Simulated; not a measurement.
# C3H3BN2 (SMILES CB(C#N)C#N) at wB97X/def2-SVP

Aim: the vertical singlet–triplet gap of C3H3BN2 at wB97X/def2-SVP, from 2 runs. 

The calculation is run with an electronic-structure code.

69 further runs of the same task are left out: 69 set aside as unsound or not needed.

### 1 Starting point

C3H3BN2: 9 atoms, total charge 0, spin state singlet. As SMILES, `CB(C#N)C#N`. The coordinates come from a PBE0-D4/def2-TZVP relaxation.

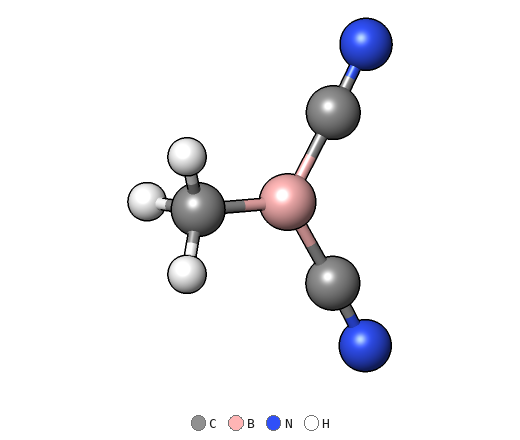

Viewed from a chosen angle; carbon grey, boron pink, nitrogen blue, hydrogen white.

### 2 The energy at wB97X/def2-SVP

File job.yaml:

```yaml
crystal:
  periodic: [false, false, false]
  atoms:
    - {symbol: C, position_ang: [-0.394000, -0.580900, 0.985200]}
    - {symbol: B, position_ang: [0.161500, 0.158400, -0.251000]}
    - {symbol: C, position_ang: [0.828000, -0.599000, -1.404100]}
    - {symbol: N, position_ang: [1.327400, -1.198500, -2.252300]}
    - {symbol: C, position_ang: [0.022200, 1.676300, -0.406500]}
    - {symbol: N, position_ang: [-0.094800, 2.819700, -0.490600]}
    - {symbol: H, position_ang: [-1.433900, -0.843700, 0.730200]}
    - {symbol: H, position_ang: [0.116700, -1.521300, 1.194100]}
    - {symbol: H, position_ang: [-0.444700, 0.042800, 1.878000]}
basis:
  gaussian:
    orbitals: def2-SVP
output:
  orbitals: {seedname: orbitals}
accuracy: high
hamiltonian:
  xc: {name: wB97X}
```

Started as:

```
dft run job.yaml --threads 1 --pin off --max-ram 3480MiB --events-out events.jsonl --progress --plain --runs-dir runs
```

The log of the run:

```text
Warning: RAYON_NUM_THREADS=1 ignored (pool sized by the plan → 1); use --threads N
Functional definition: wB97X
  name "wB97X"
  parameter omega = 0.3/bohr
  parameter cx = 0.157706
  parameter cx1 = 0.726479
  parameter cx2 = 1.04760
  parameter cx3 = -5.70635
  parameter cx4 = 13.2794
  parameter css1 = -4.33879
  parameter css2 = 18.2308
  parameter css3 = -31.7430
  parameter css4 = 17.2901
  parameter cos1 = 2.37031
  parameter cos2 = -11.3995
  parameter cos3 = 6.58405
  parameter cos4 = -3.78132
  exchange = spin_sum(e_x_unif_sr(omega)*poly(b97_u_x, 1 - cx, cx1, cx2, cx3, cx4)) + cx*exact_x_sr(omega)
      + exact_x_lr(omega)
  correlation = spin_sum(e_c_pw_same_spin*poly(b97_u_same, 1, css1, css2, css3, css4))
      + integral(e_c_pw_opposite_spin*poly(b97_u_opposite, 1, cos1, cos2, cos3, cos4))
2325 factors; integrals over basis functions are off by at most 3.3e-9 eV
391 factors; integrals over basis functions are off by at most 2.4e-9 eV
mean field evaluation 1: about -6803.2068 eV, gradient 4.7e1 eV
mean field evaluation 2: about -6800.9128 eV, gradient 6.0e1 eV
mean field evaluation 4: about -6808.1237 eV, gradient 2.1e0 eV
mean field evaluation 8: about -6808.3165 eV, gradient 1.0e-1 eV
mean field evaluation 16: about -6808.3165 eV, gradient 1.3e-4 eV
mean field -6808.31651507 eV, -250.2010170863 hartree, gradient 6.9e-8 eV, S^2 0.000000; 0 other end points of the search recorded, 0 dependent functions left out
reference -6808.31651258 eV, -250.2010169945 hartree; 20, 20 occupied and 79, 79 virtual orbitals, 2325 factors
Total energy: -6808.31651258 eV, -250.2010169945 hartree
```

Wall time 13 s (1 thread of AMD EPYC 9R45 (Zen 5), shared host); peak memory 0.56 GiB.

### 3 The triplet at the same level

File run.yaml:

```yaml
crystal:
  periodic: [false, false, false]
  atoms:
    - {symbol: C, position_ang: [-0.394000, -0.580900, 0.985200]}
    - {symbol: B, position_ang: [0.161500, 0.158400, -0.251000]}
    - {symbol: C, position_ang: [0.828000, -0.599000, -1.404100]}
    - {symbol: N, position_ang: [1.327400, -1.198500, -2.252300]}
    - {symbol: C, position_ang: [0.022200, 1.676300, -0.406500]}
    - {symbol: "N", position_ang: [-0.094800, 2.819700, -0.490600]}
    - {symbol: H, position_ang: [-1.433900, -0.843700, 0.730200]}
    - {symbol: H, position_ang: [0.116700, -1.521300, 1.194100]}
    - {symbol: H, position_ang: [-0.444700, 0.042800, 1.878000]}
basis:
  gaussian:
    orbitals: def2-SVP
magnetization:
  spin_polarized: true
  initial_magnetization: 2
hamiltonian:
  xc: {name: wB97X}
accuracy: high
output: {orbitals: {seedname: orbitals}}
```

Started as:

```
dft run run.yaml --threads 1 --pin off --max-ram 3480MiB --events-out events.jsonl --progress --plain --runs-dir runs
```

The log of the run (excerpt; [...] marks lines left out):

```text
Warning: RAYON_NUM_THREADS=1 ignored (pool sized by the plan → 1); use --threads N
Functional definition: wB97X
  name "wB97X"
[...]
      + exact_x_lr(omega)
[...]
      + integral(e_c_pw_opposite_spin*poly(b97_u_opposite, 1, cos1, cos2, cos3, cos4))
2325 factors; integrals over basis functions are off by at most 3.3e-9 eV
391 factors; integrals over basis functions are off by at most 2.4e-9 eV
[...]
mean field -6803.29675023 eV, -250.0165441308 hartree, gradient 3.2e-8 eV, S^2 2.010380; 6 other end points of the search recorded, 0 dependent functions left out
reference -6803.29674792 eV, -250.0165440458 hartree; 21, 19 occupied and 78, 80 virtual orbitals, 2325 factors
Total energy: -6803.29674792 eV, -250.0165440458 hartree
```

It took 95 s on 1 thread of AMD EPYC 9R45 (Zen 5), shared host; peak memory 0.94 GiB.

### 4 Results

Level: wB97X/def2-SVP.

| quantity | value |
| --- | --- |
| singlet: total energy | -250.20102 Eh |
| singlet: HOMO energy | -12.62 eV |
| singlet: LUMO energy | -1.42 eV |
| singlet: HOMO–LUMO gap | 11.20 eV |
| triplet: total energy | -250.01654 Eh |
| triplet: HOMO energy (highest over α and β) | -8.07 eV |
| triplet: LUMO energy (lowest over α and β) | -6.09 eV |
| triplet: ⟨S²⟩ | 2.010 |
| vertical energy of the triplet above the singlet | 5.020 eV |

What this shows: At this shape the triplet lies 5.02 eV (116 kcal/mol) above the singlet.
